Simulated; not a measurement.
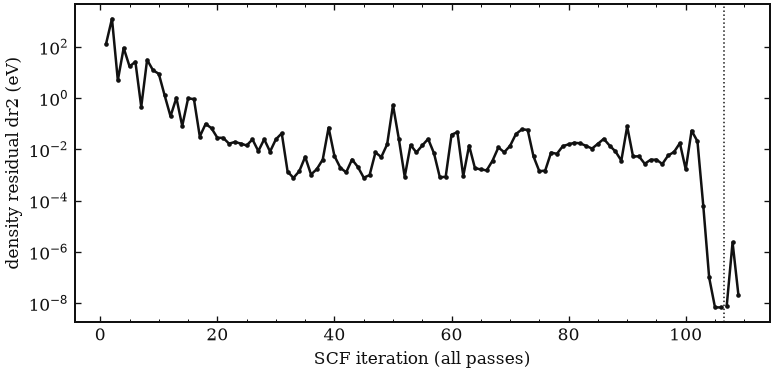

The plot shows the SCF iterations of a calculation: density residual dr2. The dotted line parts a first SCF on fewer bands from the closing SCF on all bands, which starts from the first one's density.

The run: HoBi (Pm-3m, 2 atoms in the cell), by the program, DFT PBE+U, scalar-relativistic, plane waves, PAW; cutoff 420 eV, 8×8×8 k-mesh, Gaussian smearing of 0.05 eV, no spin polarisation, U = 6 eV on Ho f.

How did this run end?

It converged, after 109 iterations in all. There are 2 passes, of 106 and 3 iterations. In pass 1 (steps counted along the axis), the residual falls unevenly and jumps up by a factor of two or more 26 times on the way down, most sharply at step 8 (by a factor of about 70). After iteration 101 the program gave up density mixing and went on by direct minimisation of the free energy. The state reached needn't be the lowest one.

Time and hardware: the PBE+U single point behind this (2 atoms in its input) took 29 s (wall time) on 2 threads of Arm Neoverse V1, with a peak memory of 0.44 GiB. The host was shared, so the time is rough. The program was a development build.
